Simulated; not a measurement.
## Is FeMo2 in the C11b ordering a stable metal?

The plan: relax FeMo2 in the C11b ordering, check its phonons, and, if the lattice is stable, compute its Eliashberg function and ρ(T).

Program: an electronic-structure code. Level of theory: DFT PBEsol, scalar-relativistic, plane waves, PAW. Results are calculated unless marked as measured.

The structure was built from a prototype and need not be the compound's stable phase.

### Step 1. Set-up

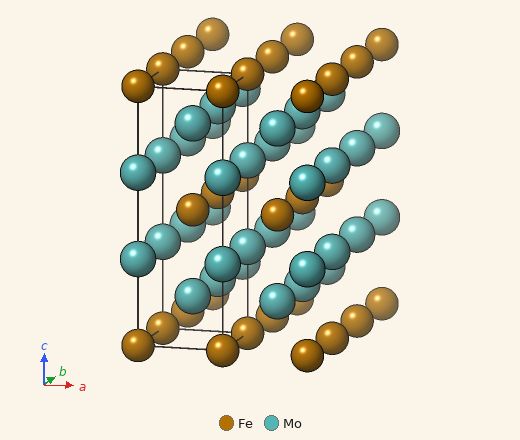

Start, viewed slightly off an axis; iron orange, molybdenum teal. 2×3×1 cells are drawn. This picture shows the conventional cell, with its axes. Some periodic images of atoms are drawn too.

### Step 2. Quick single point

A single point on a coarse mesh shows the starting pressure, whether the crystal is a metal and what a step costs.

input.yaml

```yaml
crystal:
  lattice:
    - [3.0623, 0.0, 0.0]
    - [0.0, 3.0623, 0.0]
    - [1.53115, 1.53115, 4.59345]
  atoms:
    - { symbol: Fe, position: [0.0, 0.0, 0.0], spin: 2.5 }
    - { symbol: Mo, position: [0.66666667, 0.66666667, 0.66666667] }
    - { symbol: Mo, position: [0.33333333, 0.33333333, 0.33333333] }
kpoints:
  mp_grid: { grid: [6, 6, 6] }
hamiltonian:
  xc: pbesol
scf:
  occupations: { method: gaussian, width: 0.1 }
  lower_state_search: "off"
output:
  forces: true
  stress: true
  eigenvalues: true
  populations: true
magnetization:
  spin_polarized: true
```

Command:

```
dft run input.yaml --threads 4 --pin off --max-ram 8192MiB --backend cpu --events-out ev --progress --plain --runs-dir out
```

Numbers of over 12 decimals in the logs are rounded to 6 here.

The program printed:

```text
[the first part of the log is left out]
  E_nonlocal   = 509.198852
  E_hartree    = 1476.878643
  E_xc         = -481.720328
  E_vxc        = -608.095657  (∫ρ·V_xc dr)
  E_paw        = -7622.531257  (= ΣΔE_a)
  E_vpaw       = -587.796744  (= ΣTr[D̂ρ^β])
  E_aug_tail   = 0.000898  (compensation charges beyond the density's cutoff)
  E_ewald      = -5532.144983
  E_core_change = 0.597800  (= ΣΔE_core)
  E_smearing   = -0.018017  (= −TS)
  E_closure    = -0.000000  (closes the sum)
  Σ components = -14243.157029   (vs F -14243.157029, Δ=0.00e0)
--- Forces (eV/Å), atoms counted from 1 ---
  atom   1  Fe     0.00000000     0.00000000     0.00000000
  atom   2  Mo     0.00000000     0.00000000     0.27679348
  atom   3  Mo    -0.00000000     0.00000000    -0.27679348
  max |Σ_I F_I| component: 1.11e-16 eV/Å
--- Stress (GPa, compression-positive) ---
       -2.329807      -0.000000      -0.000000
       -0.000000      -2.329807      -0.000000
       -0.000000      -0.000000      -9.866996
  P = ⅓ Tr σ = -4.8422 GPa (-48.422 kbar)
--- Band table (eV; the first three rows and the last of 60) ---
  k-point 0 ↑: bands = ["-68.0589", "-40.9172", "-40.5908", "-34.2307", "-34.2307", "-34.2149", "-15.3028", "-15.0125", "-15.0125", "-14.5147", "-14.4039", "-14.4039", "12.3924", "15.7059", "15.7726", "16.0017", "16.2087", "17.7780", "17.7780", "17.8216", "19.8679", "19.8679", "20.1459", "20.4860", "20.5681", "20.9429", "20.9429", "23.0533"]
  k-point 1 ↑: bands = ["-68.0589", "-40.9142", "-40.5941", "-34.2307", "-34.2307", "-34.2146", "-15.2681", "-15.0154", "-15.0154", "-14.5524", "-14.4006", "-14.4006", "12.6594", "15.2796", "15.3582", "16.2068", "16.6526", "17.7567", "17.7567", "17.8672", "19.4699", "19.4699", "19.9701", "20.3232", "20.4378", "21.5660", "21.5660", "23.1452"]
  k-point 2 ↑: bands = ["-68.0589", "-40.9079", "-40.6010", "-34.2307", "-34.2307", "-34.2141", "-15.1846", "-15.0209", "-15.0209", "-14.6419", "-14.3942", "-14.3942", "13.4050", "14.9056", "14.9061", "15.6590", "17.4278", "17.7145", "17.7145", "17.9685", "19.0428", "19.0428", "19.6628", "19.9112", "20.1861", "22.5376", "22.5376", "23.2242"]
  k-point 29 ↓: bands = ["-65.6074", "-40.6792", "-40.6648", "-31.8539", "-31.8538", "-31.8446", "-15.4420", "-15.4362", "-14.9101", "-14.7428", "-14.5459", "-14.5387", "15.2378", "15.8668", "16.5836", "16.9082", "17.8528", "17.9118", "17.9659", "19.6441", "20.6591", "21.0464", "21.0909", "21.7323", "22.7762", "22.9385", "22.9993", "24.4660"]
--- Löwdin populations: 3 sites ---
  site symbol       q [e]    m [muB]
     0     Fe     15.5844     2.1707
     1     Mo     14.0414    -0.0001
     2     Mo     14.0414    -0.0001
  spilling = 0.007564 (of n_electrons = 44.000000)
```

Wall time 1.7 s (4 threads of Arm Neoverse V2, shared host); peak memory 0.36 GiB.

Numbers from this step:

| Quantity | Value |
| --- | --- |
| magnetization | 2.136 μB |
| absolute magnetization | 2.440 μB |
| site moments | 2.158, 0.02363, 0.02363 μB |
| pressure | -4.842 GPa |
| volume per atom | 14.36 Å³ |
| metallic on mesh | yes |
| gap on the k-mesh | 0 eV |

The start is at -4.8 GPa on this mesh and has no gap.

### Step 3. Relaxing cell and atoms

The structure is brought to rest under this functional.

input.yaml, the sections that differ from step 2:

```yaml
crystal:
  lattice:
    - [3.0623, 0.0, 0.0]
    - [0.0, 3.0623, 0.0]
    - [1.53115, 1.53115, 4.59345]
  atoms:
    - { symbol: Fe, position: [0.0, 0.0, 0.0], spin: 2.37 }
    - { symbol: Mo, position: [0.66666667, 0.66666667, 0.66666667] }
    - { symbol: Mo, position: [0.33333333, 0.33333333, 0.33333333] }
kpoints:
  mp_grid: { grid: [10, 10, 10] }
scf:
  occupations: { method: gaussian, width: 0.1 }
relax:
  adjacent_minimum: "off"
  f_tol: 0.005
  max_steps: 80
  cell: { stress_tol: 0.05 }
# hamiltonian, output, magnetization: as in step 2
```

The program printed:

```text
[...]
Crystal: 3 atoms, lattice volume = 43.076 Å³
Basis set: ecut = 420 eV, 859 PW (Γ), exchange–correlation on 48×48×72 points (8 copies of the dense FFT grid, shifted against one another)
Bands: 28, of which v1, the nominal top of the filled ones, is band 22 counted from 1 (21 counted from 0)
Symmetry: 16 space group operations
[...]
k-points: 102 of 1000
[...]
Starting moments: Σ|m| = 2.37 μB on 1 of 3 sites
[...]
SCF iter   1: F=—  HF=-14244.473722 eV  |F-HF|=—  |Δ(HF+E_count)|=         —  Δρ=5.89e-2 (↑5.39e-2 ↓5.89e-2)  dr2=5.74e0  dr2_m=8.18e-2  M=2.144 μB ∫|m|=2.374 μB  β_m=0.30  ethr=3.10e-3  ⟨swp⟩=4.3  Hψ=19434  notcnv=0
[...]
spin=Collinear: Kerker preconditioning applied to the charge; magnetization (m = ρ↑ − ρ↓) channel mixes plain (no charge-response kernel on spin).
SCF iter   2: F=—  HF=-14243.554390 eV  |F-HF|=—  |Δ(HF+E_count)|=   9.19e-1  Δρ=4.11e-2 (↑3.77e-2 ↓4.11e-2)  dr2=3.07e0  dr2_m=4.54e-2  M=2.145 μB ∫|m|=2.377 μB  β_m=0.62  ethr=3.10e-3  ⟨swp⟩=2.8  Hψ=10839  notcnv=0  defer=217
[...]
SCF iter  12: F=-14243.164857 eV  HF=-14243.164857 eV  |F-HF|=4.98e-8  |Δ(HF+E_count)|=   2.14e-9  Δρ=7.01e-6 (↑2.85e-6 ↓7.01e-6)  dr2=5.21e-8  dr2_m=1.82e-9  M=2.175 μB ∫|m|=2.440 μB  ethr=7.82e-11  ⟨swp⟩=4.9  Hψ=17302  notcnv=0
the search or the solves at the SCF's close seem to have found levels that the self-consistency loop had missed (the run counts 1). By its estimate they hold under 1e-12 electrons; where the run keeps them, the occupations were computed again with them
SCF 1 converged in 12 iterations: F = -14243.164857 eV  dr2 = 5.21e-8
[...]
relax step   1: F+E_penalty+E_count = -14243.16485685 eV  Δ(F+E_penalty+E_count) = +0.000e0 eV  max|allowed force component| = 3.036e-1 eV/Å  Δτ_max = 0.0000 Å  P = -5.041 GPa  Ω = 43.076 Å³  (12 SCF iters, dr2 threshold 1.00e-7 eV, accepted)
Crystal: 3 atoms, lattice volume = 41.456 Å³
Basis set: ecut = 420 eV, 827 PW (Γ), exchange–correlation on 48×48×72 points (8 copies of the dense FFT grid, shifted against one another)
[...]
Starting moments: Σ|m| = 2.37 μB on 1 of 3 sites; this step starts from the density that it was given
[...]
iter 1 solved again at ethr=6.32e-5 eV; its pass at ethr=3.10e-3 eV (dr2=2.78e-2 eV) is discarded
[...]
SCF iter  11: F=-14243.211526 eV  HF=-14243.211526 eV  |F-HF|=2.91e-11  |Δ(HF+E_count)|=  7.64e-11  Δρ=1.52e-7 (↑1.26e-7 ↓1.52e-7)  dr2=3.26e-11  dr2_m=4.20e-13  M=2.114 μB ∫|m|=2.274 μB  ethr=2.70e-12  ⟨swp⟩=1.0  Hψ=12276  notcnv=0
[...]
SCF 2 converged in 11 iterations: F = -14243.211526 eV  dr2 = 3.26e-11
relax step   2: F+E_penalty+E_count = -14243.21152574 eV  Δ(F+E_penalty+E_count) = -4.667e-2 eV  max|allowed force component| = 4.676e-2 eV/Å  Δτ_max = 0.0199 Å  P = +3.495 GPa  Ω = 41.456 Å³  energy of the carried Pulay correction = +4.590e-4 eV  (11 SCF iters, dr2 threshold 3.00e-7 eV, accepted)
Crystal: 3 atoms, lattice volume = 42.127 Å³
[...]
SCF iter   9: F=-14243.219579 eV  HF=-14243.219579 eV  |F-HF|=5.41e-8  |Δ(HF+E_count)|=   4.39e-8  Δρ=6.68e-6 (↑4.07e-6 ↓6.68e-6)  dr2=5.74e-8  dr2_m=6.99e-10  M=2.129 μB ∫|m|=2.315 μB  ethr=9.36e-11  ⟨swp⟩=2.5  Hψ=20006  notcnv=0
SCF 3 converged in 9 iterations: F = -14243.219579 eV  dr2 = 5.74e-8
relax step   3: F+E_penalty+E_count = -14243.21957911 eV  Δ(F+E_penalty+E_count) = -8.053e-3 eV  max|allowed force component| = 4.732e-3 eV/Å  Δτ_max = 0.0004 Å  P = -0.684 GPa  Ω = 42.127 Å³  energy of the carried Pulay correction = +2.668e-4 eV  (9 SCF iters, dr2 threshold 3.00e-7 eV, accepted)
[...]
relax step   4: F+E_penalty+E_count = -14243.21986275 eV  Δ(F+E_penalty+E_count) = -2.836e-4 eV  max|allowed force component| = 6.684e-3 eV/Å  Δτ_max = 0.0001 Å  P = -0.024 GPa  Ω = 42.014 Å³  energy of the carried Pulay correction = +2.989e-4 eV  (8 SCF iters, dr2 threshold 3.00e-7 eV, accepted)
[...]
relax step   5: F+E_penalty+E_count = -14243.21986751 eV  Δ(F+E_penalty+E_count) = -4.760e-6 eV  max|allowed force component| = 3.583e-3 eV/Å  Δτ_max = 0.0003 Å  P = +0.002 GPa  Ω = 42.009 Å³  energy of the carried Pulay correction = +3.005e-4 eV  (7 SCF iters, dr2 threshold 2.79e-9 eV, accepted)
[...]
SCF iter   9: F=-14243.219604 eV  HF=-14243.219604 eV  |F-HF|=0.00e0  |Δ(HF+E_count)|=  1.82e-12  Δρ=1.38e-8 (↑7.19e-9 ↓1.38e-8)  dr2=1.86e-13  dr2_m=6.59e-15  M=2.123 μB ∫|m|=2.306 μB  ethr=1.00e-12  ⟨swp⟩=3.1  Hψ=18810  notcnv=0
SCF 6 converged in 9 iterations: F = -14243.219604 eV  dr2 = 1.86e-13
relax step   6: F+E_penalty+E_count = -14243.21960421 eV  Δ(F+E_penalty+E_count) = +2.633e-4 eV  max|allowed force component| = 3.718e-3 eV/Å  Δτ_max = 0.0000 Å  P = +0.004 GPa  Ω = 42.009 Å³  stress off target by 6.03e-3 GPa  SCF on the basis re-selected at this cell (its energy is not comparable with the rows above)  (9 SCF iters)
basis re-selected at this cell: Δ(F+E_penalty+E_count) = +2.633e-4 eV, ΔP = +0.003 GPa vs the last step (what re-selecting the basis moved, of the pressure what is left beyond the Pulay correction that the steps carried, after the strain that the cell walked since its last selection, with what the two solves' SCF thresholds leave and, on support functions, any second-order correction that the steps lacked; it is no m [...]
SCF converged after 9 iterations
Magnetization: 2.1230 μB (23.0615 up, 20.9385 down)
Absolute magnetization: 2.3073 μB (∫|ρ↑−ρ↓|, with the PAW one-centre terms)
[...]
Per-site moments (μB) at R_I (Å): [(2.058597, 1.080719), (0.043550, 1.080719), (0.043550, 1.080719)]
Free energy (F): -14243.219604 eV
[...]
Internal energy: -14243.204735 eV  (E = F + TS)
E sigma→0 (E₀):  -14243.212170 eV
Entropy (-TS):   -0.014869 eV (-4.956 meV/atom)
Fermi energy:    20.580955 eV
[...]
--- Forces (eV/Å), atoms counted from 1 ---
  atom   1  Fe     0.00000000    -0.00000000     0.00000000
  atom   2  Mo     0.00000000     0.00000000     0.00371807
  atom   3  Mo    -0.00000000    -0.00000000    -0.00371807
  max |Σ_I F_I| component: 4.34e-19 eV/Å
--- Stress (GPa, compression-positive) ---
        0.006032      -0.000000      -0.000000
       -0.000000       0.006032       0.000000
       -0.000000       0.000000       0.001112
  P = ⅓ Tr σ = 0.0044 GPa (0.044 kbar)
--- Band table (eV; the first three rows and the last of 204) ---
  k-point 0 ↑: bands = [... 18 lower, 18.4535, 18.4535, 20.4674, 20.4674, 20.6934, 21.2026, 21.2335, 21.2335, ... 2 higher]
  k-point 1 ↑: bands = [... 18 lower, 18.4376, 18.4376, 20.2042, 20.2042, 20.6623, 21.1339, 21.2013, 21.5952, ... 2 higher]
  k-point 2 ↑: bands = [... 18 lower, 18.3964, 18.3964, 19.8375, 19.8375, 20.5694, 20.9606, 21.0181, 22.2415, ... 2 higher]
  k-point 101 ↓: bands = [... 18 lower, 18.5371, 20.2537, 20.8904, 21.4914, 21.6056, 22.0539, 23.4209, 23.5172, ... 2 higher]
--- Relaxed structure (5 steps of the walk, 5 accepted, 1 SCFs on fresh bases) ---
  F+E_penalty+E_count = -14243.21960421 eV   max|allowed force component| = 3.718e-3 eV/Å   (the final SCF, on the basis selected at the relaxed cell)
  cell:  # Å, volume = 42.0087 Å³
    - [3.081047, 0, 0]
    - [0, 3.081047, 0]
    - [1.540524, 1.540524, 4.425293]
  atoms:
    - { symbol: Fe, position: [0, 0, 0] }
    - { symbol: Mo, position: [0.664418, 0.664418, 0.671165] }
    - { symbol: Mo, position: [0.335582, 0.335582, 0.328835] }
--- Löwdin populations: 3 sites ---
  site symbol       q [e]    m [muB]
     0     Fe     15.5948     2.0665
     1     Mo     14.0426     0.0411
     2     Mo     14.0426     0.0411
  spilling = 0.007272 (of n_electrons = 44.000000)
```

It took 23 s on 4 threads; peak memory 0.5 GiB.

Step by step:

```
step  energy less that of the first step (eV)  largest force component (eV/Å)  pressure (GPa)  volume (Å³)
   1                                   0.0000                          0.3036           -5.04        43.08
   2                                  -0.0467                          0.0468            3.49        41.46
   3                                  -0.0547                          0.0047           -0.68        42.13
   4                                  -0.0550                          0.0067           -0.02        42.01
   5                                  -0.0550                          0.0036            0.00        42.01
  6*                                  -0.0547                          0.0037            0.00        42.01
```

Relaxation steps marked * repeat the geometry before them on a plane-wave basis chosen anew for their cell, so energy and pressure can jump there.

Forces are held to the 16 operations that the run works with; a distortion that breaks them can't arise in this run.

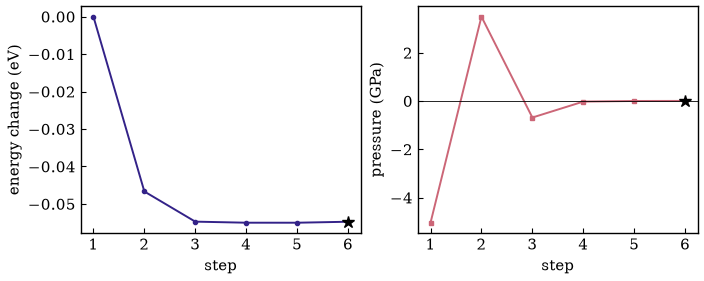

Energy and pressure along the relaxation. Stars mark steps on a basis chosen anew.

```
conventional cell, symmetrised  before  after  change
                         a (Å)   3.062  3.081  +0.6 %
                         b (Å)   3.062  3.081  +0.6 %
                         c (Å)   9.187  8.851  -3.7 %
              volume (Å³/atom)   14.36  14.00  -2.5 %
```

The atoms that moved most (Å, as changes of fractional coordinates times the final cell):

```
atom     dx     dy      dz  length
 Mo3  0.000  0.000  -0.020   0.020
 Mo2  0.000  0.000   0.020   0.020
```

Final coordinates:

```
Fe Mo
1.0
     3.08105    0.00000    0.00000
     0.00000    3.08105    0.00000
     1.54052    1.54052    4.42529
Fe Mo
1 2
Direct
  0.00000 0.00000 0.00000
  0.66442 0.66442 0.67116
  0.33558 0.33558 0.32884
```

This step gave:

| Property | Result |
| --- | --- |
| magnetization | 2.123 μB |
| absolute magnetization | 2.307 μB |
| site moments | 2.059, 0.04355, 0.04355 μB |
| pressure | 0.004392 GPa |
| volume per atom | 14.00 Å³ |

The largest force is now 0.0037 eV/Å and the largest stress component 0.0060 GPa.

### Step 4. Tight relaxation

Residual forces and stress shift phonon frequencies, so the cell is relaxed again, with tight thresholds and the mesh and smearing of this input.

input.yaml

```yaml
crystal:
  lattice:
    - [3.0810473695, 0.0, 0.0]
    - [0.0, 3.0810473695, 0.0]
    - [1.5405236847, 1.5405236847, 4.4252927329]
  atoms:
    - { symbol: Fe, position: [0.0, 0.0, 0.0], spin: 2.26 }
    - { symbol: Mo, position: [0.6644175072, 0.6644175072, 0.6711649856] }
    - { symbol: Mo, position: [0.3355824928, 0.3355824928, 0.3288350144] }
kpoints:
  mp_grid: { grid: [10, 10, 10] }
hamiltonian:
  xc: pbesol
scf:
  occupations: { method: gaussian, width: 0.15 }
output:
  forces: true
  stress: true
  eigenvalues: true
  populations: true
  write_density: true
  write_potential: true
  elf: true
  volumetric_format: npy
magnetization:
  spin_polarized: true
relax:
  adjacent_minimum: "off"
  f_tol: 0.001
  max_steps: 60
  cell: { stress_tol: 0.01 }
```

The program printed:

```text
[the first part of the log is left out]
  E_closure    = -0.000000  (closes the sum)
  Σ components = -14243.229103   (vs F -14243.229103, Δ=0.00e0)
--- Forces (eV/Å), atoms counted from 1 ---
  atom   1  Fe    -0.00000000     0.00000000     0.00000000
  atom   2  Mo     0.00000000     0.00000000    -0.00031319
  atom   3  Mo    -0.00000000    -0.00000000     0.00031319
  max |Σ_I F_I| component: 8.67e-19 eV/Å
--- Stress (GPa, compression-positive) ---
        0.002832      -0.000000       0.000000
       -0.000000       0.002832      -0.000000
        0.000000      -0.000000       0.002287
  P = ⅓ Tr σ = 0.0027 GPa (0.027 kbar)
--- Band table (eV; the first three rows and the last of 204) ---
[...]
--- Relaxed structure (3 steps of the walk, 3 accepted, 1 SCFs on fresh bases) ---
[...]
cell:  # Å, volume = 42.0130 Å³
    - [3.082040, 0, 1.7411547582717405e-11]
    - [0, 3.082040, 1.7411547426048518e-11]
    - [1.541020, 1.541020, 4.422900]
  atoms:
    - { symbol: Fe, position: [0, 0, 0] }
    - { symbol: Mo, position: [0.664401, 0.664401, 0.671198] }
    - { symbol: Mo, position: [0.335599, 0.335599, 0.328802] }
--- Löwdin populations: 3 sites ---
  site symbol       q [e]    m [muB]
     0     Fe     15.5948     2.0615
     1     Mo     14.0423     0.0426
     2     Mo     14.0423     0.0426
  spilling = 0.007285 (of n_electrons = 44.000000)
```

It took 15 s on 4 threads; peak memory 0.5 GiB.

Little changed from the start: no atom moved by 0.005 Å and no cell edge by 0.1 %.

Numbers from this step:

| Property | Result |
| --- | --- |
| magnetization | 2.121 μB |
| absolute magnetization | 2.303 μB |
| site moments | 2.054, 0.04471, 0.04471 μB |
| pressure | 0.002650 GPa |

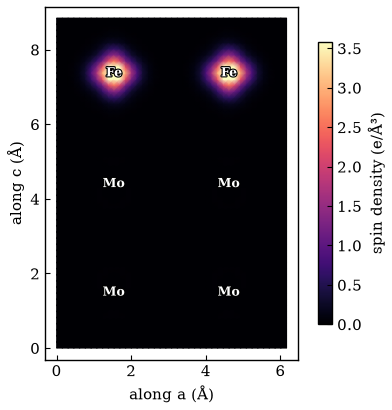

Spin density in the ac plane of the conventional cell at fractional y = 0.000, with atoms of Fe and Mo within 0.2 Å of it. The map starts off the cell's origin, so that atoms lie inside it.

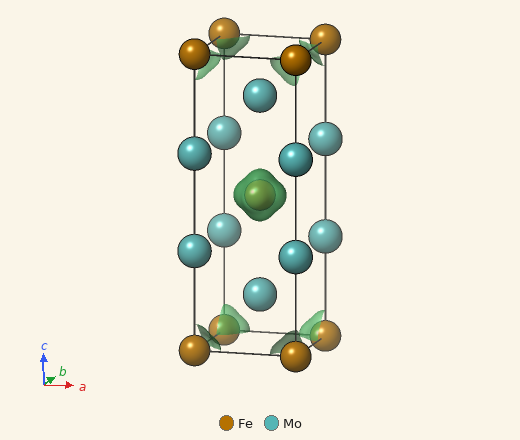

Surface of spin density = 0.31 e/Å³, which holds about 70 % of the integral of its size.

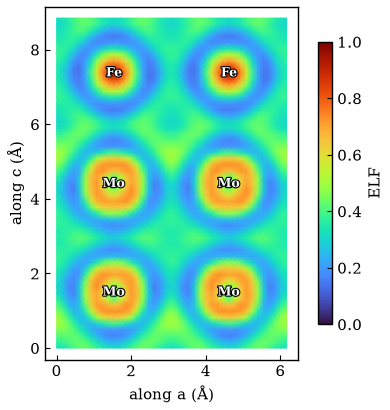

ELF in the ac plane of the conventional cell at fractional y = 0.000, with atoms of Fe and Mo within 0.2 Å of it. It is the smooth field of the valence electrons, not physical close to the nuclei. The map starts off the cell's origin, so that atoms lie inside it.

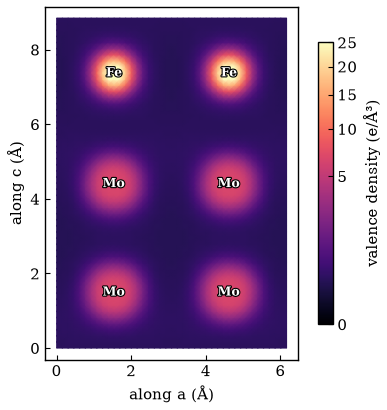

Valence density in the ac plane of the conventional cell at fractional y = 0.000, with atoms of Fe and Mo within 0.2 Å of it. It is the smooth field of the valence electrons, not physical close to the nuclei. The map starts off the cell's origin, so that atoms lie inside it. The colour scale is stretched toward low values.

The largest force is now 3.1e-4 eV/Å and the largest stress component 0.0028 GPa, small enough for phonons.

(Part 1 of 3 ends here.)

[Logs are printed without paths, hosts, clocks, repeated set-up lines and the standing remarks that a program may print on its own settings, such as how far it seeks lower states.]

[Hosts, paths, dates, database ids (printed as entryN), source tags and the programs' standing remarks are cut or masked in the printed files.]
